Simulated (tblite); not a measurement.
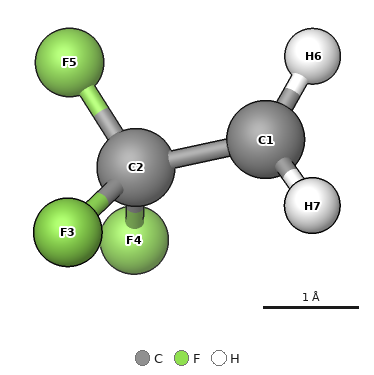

Fig. 1: The structure (ball-and-stick view, seen at a tilt; atoms are numbered from 1 in the order of the input). Bond lengths as drawn: C–C 1.47 Å, C–F 1.34 to 1.36 Å and C–H 1.07 Å.

Run report: C$_{2}$H$_{2}$F$_{3}$, frequency calculation

- system: C$_{2}$H$_{2}$F$_{3}$, multiplicity 2, SMILES [CH2]C(F)(F)F
- method: GFN2-xTB harmonic vibrations, gas phase (tblite 0.8.0)

The input
```
{"job": {"kind": "ir", "xc": "GFN2-xTB", "basis": "xTB"}, "charge": 0, "multiplicity": 2}
C      0.225322    -0.788447    -0.041403
C      1.275243     0.208799     0.208747
F      1.220116     1.248085    -0.639235
F      2.526271    -0.307290     0.069213
F      1.230049     0.713020     1.451196
H     -0.137768    -1.378249     0.775510
H     -0.118285    -0.939659    -1.044440
```

The first line tells a small driver script what to run in tblite; the rest is the geometry in Å.

Machine: 1 CPU thread, shared host.

Run as:
```bash
OMP_NUM_THREADS=1 python <driver script> task.json out
```

The program's output
```
mode    cm-1     km/mol
  1      28.5      0.71
  2     309.8      9.13
  3     341.1      1.30
  4     451.5      0.41
  5     470.2      8.54
  6     550.6     48.57
  7     567.8     42.16
  8     832.5     35.28
  9     872.9     39.47
 10     949.1    325.03
 11    1102.7    271.34
 12    1192.2    150.96
 13    1321.0     45.35
 14    3152.3      2.19
 15    3217.3      1.00
ZPE 91.870  H(298)-E 109.043  G(298)-E 14.847 kJ/mol  S 315.93 J/(mol K)
```

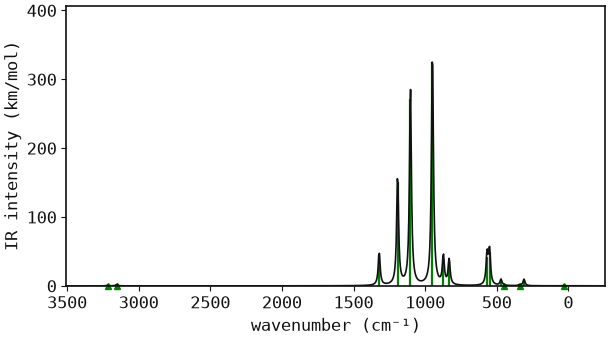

Fig. 2: Harmonic infrared spectrum, unscaled: sticks (degenerate modes added up, dark ones marked on the axis) with a Lorentzian envelope of 16 cm⁻¹ full width, scaled to the tallest stick. 15 modes from 28 to 3217 cm⁻¹, none imaginary. The strongest line is at 949 cm⁻¹ (325 km/mol). All modes, in cm⁻¹ (km/mol): 28 (0.7), 310 (9.1), 341 (1.3), 452 (0.4), 470 (8.5), 551 (49), 568 (42), 832 (35), 873 (39), 949 (325), 1103 (271), 1192 (151), 1321 (45), 3152 (2.2), 3217 (1.0).

Results in brief

- outcome: converged
- total energy: −528.2774 eV
- zero-point energy: 21.9570 kcal/mol
- peak memory: 0.48 GiB

Run time: the GFN2-xTB harmonic vibrations run behind this (7 atoms in its input) needed 0.12 s of wall time on one thread of Arm Neoverse V1. The machine was shared with other jobs, which can slow a run.
